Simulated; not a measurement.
# MoSeO (1T monolayer (Janus) type, one sheet): Wannier inputs, tried as typed

Aim: run 2 Wannier inputs for MoSeO (1T monolayer (Janus) type, one sheet) as typed, and read from each log whether it ends well.

Computed with an electronic-structure code (plane waves, PAW; the settings change from run to run, as each input shows, unless a step's input says otherwise).

2 further runs of the same task are left out: 2 that didn't finish.

## 1. Starting point

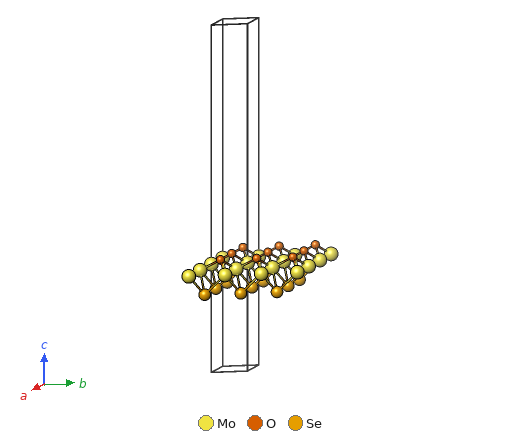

Start, viewed slightly off an axis; molybdenum yellow, oxygen orange, selenium amber. 3×3×1 cells are drawn. Atoms on the faces are drawn again on the opposite ones.

Structure file:

```xyz
3
Lattice="3.1195 0.0000 0.0000 -1.5598 2.7016 0.0000 0.0000 0.0000 29.7142" Properties=species:S:1:pos:R:3 pbc="T T T"
Mo    0.0000    0.0000    9.2606
O     0.0000    1.8011   10.2601
Se    1.5598    0.9005    7.4793
```

Cell and atoms come from an earlier r2SCAN relaxation. No spin polarisation is used; should the compound be magnetic, its bands and low-energy spectrum would differ. The cell holds one sheet and vacuum, and is periodic in the plane alone; ε, where given, is a mean over the whole height of the cell, so ε₂ and ε₁ − 1 scale inversely with that height and aren't the sheet's own values.

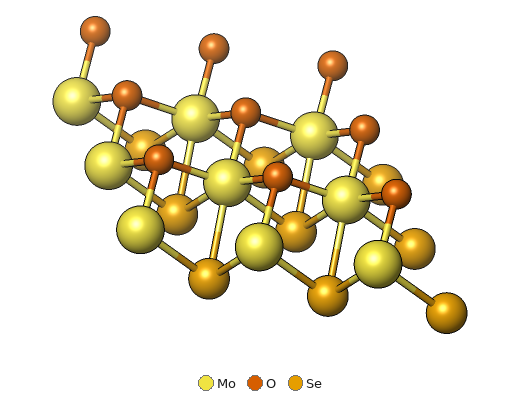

A patch of 3×3 cells of the sheet, seen at a slant, without the cell.

## 2. Try 1

input.yaml

```yaml
crystal:
  lattice:
    - [3.1195298631, 0.0, 0.0]
    - [-1.5597649316, 2.7015921093, 0.0]
    - [0.0, 0.0, 29.714225764]
  atoms:
    - { symbol: Mo, position: [0.0, 0.0, 0.3116551365] }
    - { symbol: O, position: [0.3333333333, 0.6666666667, 0.3452924614] }
    - { symbol: Se, position: [0.6666666667, 0.3333333333, 0.2517080815] }
  periodic: [true, true, false]
kpoints:
  mp_grid: { grid: [9, 9, 1] }
  band_path:
    path:
      - [0, 0, 0]
      - [0.5, 0, 0]
      - [0.3333333333333, 0.3333333333333, 0]
      - [0, 0, 0]
    npoints: 10
hamiltonian:
  xc: pbe
scf:
  occupations: { method: fermi_dirac, width: 0.02 }
  n_extra_bands: 12
output:
  forces: false
  stress: false
  eigenvalues: true
  wannier:
    kmesh: [6, 6, 1]
    projections:
      - { species: O, l: s, shell: 2 }
      - { species: O, l: p, shell: 2 }
      - { species: Se, l: s, shell: 4 }
      - { species: Se, l: p, shell: 4 }
      - { species: Mo, l: s, shell: 5 }
      - { species: Mo, l: p, shell: 5 }
    minimise: true
    write_hr: true
    conv_tol: 1.0e-08
    max_iter: 3
    disentanglement: { window: [-30.88, 11.12], frozen_window: [-12.88, -3.38] }
```

The log of the run:

```text
Error: invalid value for `output.wannier.max_iter`: must be ≥ 5; got 3
```

Wall time 0.1 s (2 threads of AMD EPYC 7R13 (Zen 3), shared host); peak memory 0.14 GiB.

The program refused the input. The last message names the cause.

## 3. Try 2

Changes to input.yaml since step 2:

```diff
@@ -23,3 +23,3 @@
   occupations: { method: fermi_dirac, width: 0.02 }
-  n_extra_bands: 12
+  n_extra_bands: 11
 output:
@@ -31,8 +31,5 @@
     projections:
-      - { species: O, l: s, shell: 2 }
+      - { species: Mo, l: d, shell: 4 }
       - { species: O, l: p, shell: 2 }
-      - { species: Se, l: s, shell: 4 }
       - { species: Se, l: p, shell: 4 }
-      - { species: Mo, l: s, shell: 5 }
-      - { species: Mo, l: p, shell: 5 }
     minimise: true
@@ -40,3 +37,8 @@
     conv_tol: 1.0e-08
-    max_iter: 3
-    disentanglement: { window: [-30.88, 11.12], frozen_window: [-12.88, -3.38] }
+    max_iter: 1000
+    disentanglement: { window: [-14.88, 4.12], frozen_window: [-10.88, -3.88] }
+    stability_check: false
+  write_density: true
+  write_potential: true
+  elf: true
+  volumetric_format: npy
```

The log of the run:

```text
scf.n_extra_bands = 11 over 18 filled bands (N_el = 36.0): the run solves 29 bands
Engine: dft, x86_64-unknown-linux-gnu
Pseudopotentials: kind: paw
Pseudopotential: Mo, paw, valence charge 14, recommended cutoff 420 eV (normal), Mo.paw
Pseudopotential: O, paw, valence charge 6, recommended cutoff 420 eV (normal), O.paw
Pseudopotential: Se, paw, valence charge 16, recommended cutoff 420 eV (normal), Se.paw
Functional definition: PBE
  parameter kappa = 0.804
  parameter beta = 0.06672455060314922
  exchange = pbe_x(kappa = kappa, mu = beta*pi^2/3)
  correlation = pbe_c(beta = beta)
Crystal: 3 atoms, lattice volume = 250.422 Å³
Basis set: ecut = 420 eV, 4851 PW (Γ)
Bands: 29, of which v1, the nominal top of the filled ones, is band 18 counted from 1 (17 counted from 0)
Symmetry: 6 space group operations
Space group: P3m1 (ITA 156), of the structure as read, at distance tolerance 6.3e-5 Å
k-points: 12 of 81 (time reversal used)
Non-local potential: Mo, projectors of the file, l = 0: 3, l = 1: 2, l = 2: 2, l = 3: 1
Non-local potential: O, projectors of the file, l = 0: 2, l = 1: 2, l = 2: 1
Non-local potential: Se, projectors of the file, l = 0: 2, l = 1: 2, l = 2: 3, l = 3: 1
PAW form: soft (Blöchl's): semilocal exchange-correlation on the pseudo side does not see the compensation charge
PAW one-centre angular grid: Mo, 590 points (default); XC on 64 Gauss nodes
PAW one-centre angular grid: O, 110 points (default); XC on 64 Gauss nodes
PAW one-centre angular grid: Se, 590 points (default); XC on 64 Gauss nodes
Initial density: superposition of atomic densities (neutral atoms: chi_scale 0, normalization atom), corrected by the library's trained network
Initial wavefunctions: pseudopotential atomic-orbital guess
Functional: x = pbe(κ = 0.804, μ = 0.2195149727645171), c = pbe(β = 0.06672455060314922)
SCF iter   1: F=—  HF=-10992.803962 eV  |F-HF|=—  |Δ(HF+E_count)|=         —  Δρ=3.78e-3  dr2=3.51e-2  ethr=1.77e-3  ⟨swp⟩=12.9  Hψ=2770  notcnv=0  defer=9
preconditioner: auto → LDOS  [insulator: Δε(μ)=0.122 eV  Ē_g=12.516 eV  σ=0.020 eV  W_gap=0.58  n_scr=18 (ndim 8)  ℏωp=10.0 eV  f_vac=0.791  D(μ)=0.79/eV (n_scr^D=6)  ε∞_Penn≈1.6  β→1.0]
SCF iter   2: F=—  HF=-10992.810276 eV  |F-HF|=—  |Δ(HF+E_count)|=   6.31e-3  Δρ=2.59e-3  dr2=6.14e-2  ethr=9.74e-5  ⟨swp⟩=4.6  Hψ=959  notcnv=0  defer=60
SCF iter   3: F=—  HF=-10992.803782 eV  |F-HF|=—  |Δ(HF+E_count)|=   6.49e-3  Δρ=4.88e-4  dr2=3.00e-3  ethr=9.74e-5  ⟨swp⟩=3.6  Hψ=536  notcnv=0  defer=60
SCF iter   4: F=—  HF=-10992.803635 eV  |F-HF|=—  |Δ(HF+E_count)|=   1.48e-4  Δρ=2.61e-4  dr2=1.41e-4  ethr=8.33e-6  ⟨swp⟩=3.8  Hψ=603  notcnv=0  defer=60
SCF iter   5: F=—  HF=-10992.803601 eV  |F-HF|=—  |Δ(HF+E_count)|=   3.35e-5  Δρ=5.87e-5  dr2=7.06e-6  ethr=3.92e-7  ⟨swp⟩=3.6  Hψ=651  notcnv=0  defer=60
SCF iter   6: F=—  HF=-10992.803689 eV  |F-HF|=—  |Δ(HF+E_count)|=   8.79e-5  Δρ=8.14e-6  dr2=2.03e-7  ethr=1.96e-8  ⟨swp⟩=3.3  Hψ=685  notcnv=0  defer=60
SCF iter   7: F=-10992.803689 eV  HF=-10992.803689 eV  |F-HF|=4.89e-9  |Δ(HF+E_count)|=   2.91e-8  Δρ=2.60e-6  dr2=2.67e-8  ethr=2.78e-10  ⟨swp⟩=20.2  Hψ=2233  notcnv=0
SCF 1 converged in 7 iterations: F = -10992.803689 eV  dr2 = 2.67e-8
NSCF: frozen V_eff on 31 k-points, pencils in batches of 32, up to order 128
NSCF: frozen V_eff on 10 k-points, pencils in batches of 32, up to order 116
WARN: eigensolver did not converge in 4 slots of this pass, the one above among them; of largest residual over every band (k=7): 2 band(s) unlocked (lowest unlocked band 27, counted from 0; max residual 6.37e-4 eV among the unlocked bands, 6.37e-4 eV over every band); of lowest unlocked band (k=9): band 26
the Wannier pass solved 10 of the 36 points of its mesh, and has the states at the others by symmetry: states obtained by the crystal's operations at points that were solved too leave a residual of 1.10e-13 eV (read by the count's bands and the next), within 8.33e-6 eV
NSCF: frozen V_eff on 10 k-points
the Wannier pass solved 10 of the 36 points of its mesh, and has the states at the others by symmetry: states obtained by the crystal's operations at points that were solved too leave a residual of 4.52e-13 eV (read by the count's bands and the next), within 8.33e-6 eV
WARN: The output density's exchange-correlation potential varies sharply where the density is thin. Do not read a vacuum level from v_tot or v_xc, or from such a field of the output density. On a cell that repeats whose density bears no net charge and no dipole along the vacuum's axis use v_es (v_loc + v_h of the components); under efield.dipole_correction with no amplitude use v_es + v_field, which holds any external_charges[].barrier, or the levels of the report's work_function block, which leave it out; under a non-zero efield.amplitude the vacuum is tilted and has no level; on a cell that repeats and bears such a dipole with no correction it is tilted too, and efield.dipole_correction with no amplitude gives each side of its ramp a level where efield: is served; in a cell that repeats whose density bears a net charge (total_charge, or a fill off its count) it is curved and has none; of a slab under crystal.periodic whose density bears no net charge use v_es, which has a level on each side, short of where the two are joined; of another it falls or rises all the way out and has none; of a slab beside external_charges read slab_vacuum_level instead, which it has where they leave it neutral. The grid or the basis barely resolves most such structure, and the values can differ between equally converged runs; as a rule a tighter scf.convergence.dr2_threshold does not remove it. Where the density itself ripples (under the LDA too) a higher basis.ecutwfc lessens it. The files hold the spikes' plane waves up to the density's cutoff. Files: v_tot_of_output_density and the like, and their columns of v_z.tsv (output.write_potential); v_xc_of_output_density and the like, and their columns of v_comp_z.tsv (output.write_potential_components). Measured: with its Gaussian average of σ = 0.25 Å subtracted twice, the exchange-correlation potential is over 0.1 eV at 1809 of the grid points where the equally averaged density (valence and model cores) is under 1e-3 e/Å³, and 1.24 eV at the most among them, at an averaged density of 3.5e-4 e/Å³. The input density's (outcome.potential() and, of a run that writes arrays, v_tot and v_xc) is over 0.1 eV, so measured, at 1847 points of its own thin density, 1.24 eV at the most. See output.write_potential in the manual, Limitations
SCF converged after 7 iterations
Free energy (F): -10992.803689 eV
Harris-Foulkes:  -10992.803689 eV  (|F-HF|=4.89e-9)
Internal energy: -10992.802767 eV  (E = F + TS)
E sigma→0 (E₀):  -10992.803228 eV
Entropy (-TS):   -0.000922 eV (-0.307 meV/atom)
Fermi energy:    -4.887846 eV
--- Per-component energies (eV) ---
  E_band       = -1125.885754
  E_kinetic    = 733.868289
  E_local      = -87778.771546  (includes V_loc(G=0)·N_el)
  E_nonlocal   = -404.734596
  E_hartree    = 43352.338058
  E_xc         = -361.097750
  E_vxc        = -420.832054  (∫ρ·V_xc dr)
  E_paw        = -5270.155931  (= ΣΔE_a)
  E_vpaw       = 39.918267  (= ΣTr[D̂ρ^β])
  E_aug_tail   = 0.001885  (compensation charges beyond the density's cutoff)
  E_ewald      = 38735.748823
  E_smearing   = -0.000922  (= −TS)
  E_closure    = 0.000000  (closes the sum)
  Σ components = -10992.803689   (vs F -10992.803689, Δ=0.00e0)
--- Band table (eV; the first three rows and the last of 12) ---
  k-point 0: bands = ["-66.9807", "-53.3303", "-53.3303", "-53.2713", "-53.2713", "-53.2508", "-41.0759", "-40.8840", "-40.8840", "-24.3333", "-20.1062", "-11.5981", "-10.8779", "-10.8779", "-8.9417", "-5.6357", "-5.6357", "-4.9810", "-4.9810", "-4.8498", "-1.4295 (-1.4299°)", "-1.0678 (-1.0678°)", "-1.0678 (-1.0678°)", "-0.5243", "-0.0440", "0.7110", "1.1960", "1.6106", "2.7211"]
  k-point 1: bands = ["-66.9748", "-53.3303", "-53.3293", "-53.2716", "-53.2714", "-53.2504", "-41.0649", "-40.9434", "-40.8967", "-24.2776", "-19.9605", "-11.4903", "-10.9827", "-10.7762", "-8.6676", "-6.7097", "-6.1642", "-5.3178", "-4.4612", "-4.2588", "-1.8024 (-1.8023°)", "-1.1910 (-1.1910°)", "-1.1225 (-1.1230°)", "-0.1696", "0.2693", "0.9939", "1.4590", "1.9231", "2.9760"]
  k-point 2: bands = ["-66.9597", "-53.3303", "-53.3269", "-53.2725", "-53.2717", "-53.2491", "-41.1019", "-41.0261", "-40.9288", "-24.1575", "-19.5264", "-11.4893", "-10.6868", "-10.5602", "-8.8399", "-8.0361", "-6.6688", "-5.6553", "-4.1422", "-4.0053", "-2.2380", "-1.3172 (-1.3172°)", "-0.3499 (-0.3505°)", "0.6320", "1.0524", "1.7774", "2.2075", "2.6812", "3.4790"]
  k-point 11: bands = ["-66.9234", "-53.3258", "-53.3254", "-53.2738", "-53.2733", "-53.2463", "-41.2637", "-41.1941", "-40.9559", "-23.9485", "-17.9153", "-11.1386", "-11.0168", "-10.5502", "-9.3298", "-9.3166", "-8.9263", "-4.8834", "-4.4256", "-4.4077", "-2.2757", "-0.4121", "1.9653", "3.1330", "4.9300 (4.9299°)", "5.6559 (5.6556°)", "5.8020", "5.8834", "6.0163"]
  ° read free of the cell's end (the report's vacuum.weakly_bound_levels)
Wannier search: line search 1 of at most 1000: gauge-dependent spread (as the search counts it) 0.6600859 Å², largest recent change 1.6e-1 Å² against conv_tol 1.0e-8 Å², 0 stops escaped
Wannier search: line search 100 of at most 1000: gauge-dependent spread (as the search counts it) 0.5634132 Å², largest recent change 5.1e-6 Å² against conv_tol 1.0e-8 Å², 0 stops escaped
Wannier search: line search 200 of at most 1000: gauge-dependent spread (as the search counts it) 0.5626652 Å², largest recent change 1.7e-5 Å² against conv_tol 1.0e-8 Å², 0 stops escaped
Wannier search: line search 300 of at most 1000: gauge-dependent spread (as the search counts it) 0.5617189 Å², largest recent change 1.4e-5 Å² against conv_tol 1.0e-8 Å², 0 stops escaped
Wannier search: line search 400 of at most 1000: gauge-dependent spread (as the search counts it) 0.5605624 Å², largest recent change 1.1e-5 Å² against conv_tol 1.0e-8 Å², 0 stops escaped
Wannier search: line search 500 of at most 1000: gauge-dependent spread (as the search counts it) 0.5592305 Å², largest recent change 2.7e-5 Å² against conv_tol 1.0e-8 Å², 0 stops escaped
Wannier search: line search 600 of at most 1000: gauge-dependent spread (as the search counts it) 0.5579739 Å², largest recent change 1.6e-5 Å² against conv_tol 1.0e-8 Å², 0 stops escaped
Wannier search: line search 700 of at most 1000: gauge-dependent spread (as the search counts it) 0.5568733 Å², largest recent change 8.6e-6 Å² against conv_tol 1.0e-8 Å², 0 stops escaped
Wannier search: line search 800 of at most 1000: gauge-dependent spread (as the search counts it) 0.5559605 Å², largest recent change 1.6e-5 Å² against conv_tol 1.0e-8 Å², 0 stops escaped
Wannier search: line search 900 of at most 1000: gauge-dependent spread (as the search counts it) 0.5552935 Å², largest recent change 7.9e-6 Å² against conv_tol 1.0e-8 Å², 0 stops escaped
Wannier search: line search 1000 of at most 1000: gauge-dependent spread (as the search counts it) 0.5547792 Å², largest recent change 4.0e-6 Å² against conv_tol 1.0e-8 Å², 0 stops escaped
```

Wall time 28 s (1 × NVIDIA H100 80GB HBM3 with 2 threads of AMD EPYC 7R13 (Zen 3), shared host); peak host memory 1.2 GiB.

The run did not converge. The last message names the cause.

## 4. How the runs ended

| try | settings | ended | fault | time |
| --- | --- | --- | --- | --- |
| 1 | PBE, 12 functions, 6×6×1, window -30.88 to 11.12 eV, frozen -12.88 to -3.38 eV | refused | see the message | 0.1 s |
| 2 | PBE, 11 functions, 6×6×1, window -14.88 to 4.12 eV, frozen -10.88 to -3.88 eV | not converged | see the message | 28 s |

**Reading.** 1 refused, 1 not converged. No run passed without a fault or warning, so no result is quoted.
